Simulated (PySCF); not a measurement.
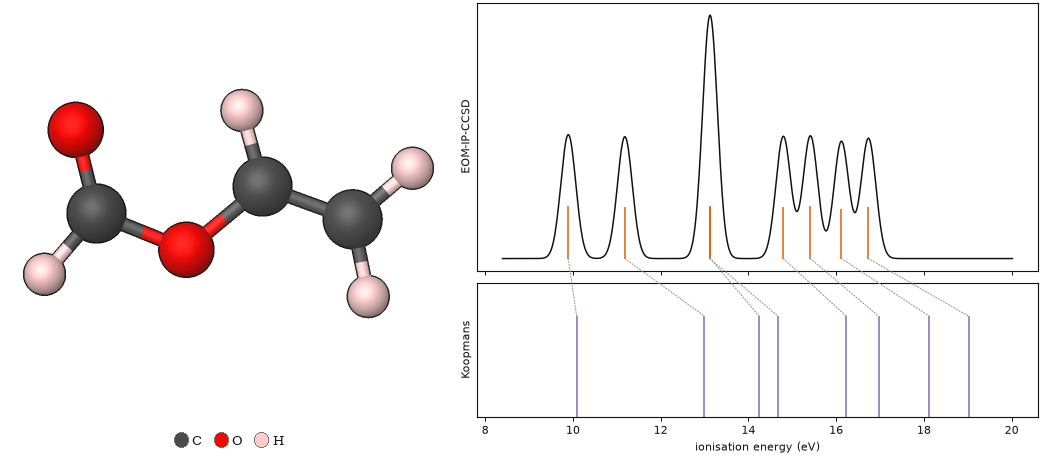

Valence photoelectron lines of C₃H₄O₂, SMILES C=COC=O: vertical EOM-IP-CCSD/aug-cc-pVDZ (frozen core, PySCF 2.14.0, at a PBE0-D3(BJ)/def2-SVP geometry (no frequency check); 8 lines, one for each of the 8 highest orbitals, so a line of a deeper orbital can be missing among them) above, Hartree-Fock orbital energies with the sign turned below, non-relativistic; dotted lines join each line to its leading orbital. Stick heights are one-hole weights (summed over degenerate lines), not cross-sections; Gaussian width 0.40 eV.

**What is the first vertical ionisation energy, and how far is Koopmans' value off?**

9.89 eV from the HOMO; Koopmans gives 10.08 eV, 0.19 eV too high.

**List the lines.**

```csv
hole,EOM-IP-CCSD (eV),Koopmans (eV),one-hole weight
HOMO,9.89,10.08,0.96
HOMO-1,11.18,13.00,0.94
HOMO-3,13.12,14.67,0.95
HOMO-2,13.13,14.25,0.94
HOMO-4,14.80,16.23,0.95
HOMO-5,15.41,16.96,0.95
HOMO-6,16.12,18.12,0.91
HOMO-7,16.74,19.02,0.93
```

Caveats: small basis, so the lines can lie some tenths of an eV too low; one conformer of a flexible molecule.

Cost: the PySCF run behind this (9 atoms in its input) took 4.1 min (wall time) on one thread of Intel Xeon Platinum 8259CL, with a peak memory of 2.8 GiB. The host was shared with other jobs.
